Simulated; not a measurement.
# Charge states of Cl_N in BN

Cl on an N site (Cl_N) in BN (P6₃mc), in a supercell of 128 atoms. The total energies were computed with r²SCAN. Formation energies are given with chemical potentials of the pure elements. For N that is the N-rich limit. Other conditions shift all charge states alike, by an amount that depends on the compounds of Cl too. Each straight piece belongs to one charge state, whose charge is the slope; dots mark the transition levels.

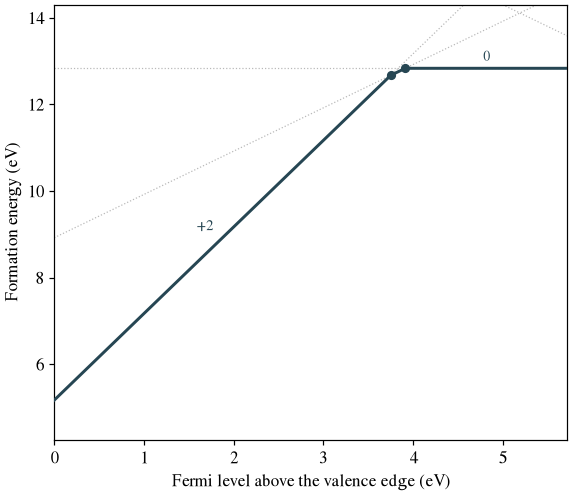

As the Fermi level rises through the gap, the lowest state goes +2 → +1 → 0. The transition levels are ε(+2/+1) = 3.75 eV and ε(+1/0) = 3.91 eV, counted from the valence edge. The range of +1 is narrower than the shift that the finite-size corrections give these levels, so it is uncertain.

| charge state | formation energy at the valence edge (eV) | at the conduction edge (eV) |
| --- | --- | --- |
| +2 | 5.17 | 16.61 |
| +1 | 8.92 | 14.64 |
| 0 | 12.83 | 12.83 |
| −1 | 19.30 | 13.58 |

Charge states from +2 to −1 were run. Charged states carry corrections for the periodic images and the potential's zero, of up to 1.55 eV. The gap is 5.72 eV in r²SCAN, as a rule still less than the measured one. Cl is taken from the pure element. If one of its compounds is more stable under these conditions, the defect costs more, by the same amount in every charge state.

Wall times in the study that this comes from, which may hold more runs than are used here, all on 4 threads of Arm Neoverse V2, shared host:

| run | level | formula | atoms | charge | k-mesh | cutoff | runs | wall time |
| --- | --- | --- | --- | --- | --- | --- | --- | --- |
| relaxation of atoms | r2SCAN, spin-polarised | B64N63Cl | 128 | -1 | 1×1×1 | 500 eV | 1 | 14 min |
| relaxation of atoms | r2SCAN | B64N63Cl | 128 | 0 | 1×1×1 | 500 eV | 1 | 9.1 min |
| relaxation of atoms | r2SCAN, spin-polarised | B64N63Cl | 128 | +1 | 1×1×1 | 500 eV | 1 | 19 min |
| relaxation of atoms | r2SCAN | B64N63Cl | 128 | +2 | 1×1×1 | 500 eV | 1 | 3.1 min |
| relaxation of atoms | r2SCAN | BN | 16 | 0 | 2×2×2 | 500 eV | 1 | 3.6 s |
| SCF and bands | r2SCAN | BN | 4 | 0 | 12×12×7 | 500 eV | 2 | 4.3 s each |
| SCF and fields at the nuclei, from a saved state | r2SCAN, spin-polarised | B64N63Cl | 128 | -1 | 2×2×2 | 500 eV | 1 | 6.9 min |
| SCF, from a saved state | r2SCAN | B64N63Cl | 128 | 0 | 2×2×2 | 500 eV | 4 | 2.1 to 2.7 min each |
| SCF and fields at the nuclei, from a saved state | r2SCAN, spin-polarised | B64N63Cl | 128 | +1 | 2×2×2 | 500 eV | 1 | 6.8 min |
| SCF, from a saved state | r2SCAN | B64N63Cl | 128 | +2 | 2×2×2 | 500 eV | 1 | 2.3 min |
| SCF | r2SCAN | BN | 16 | 0 | 4×4×4 | 500 eV | 1 | 4.8 s |
| place-levels (post-processing) | r2SCAN | B64N63Cl | 128 | 0 | – | – | 1 | 0.55 s |

Each time is that of one step. Some steps read the files of earlier runs, which need not all be listed here.
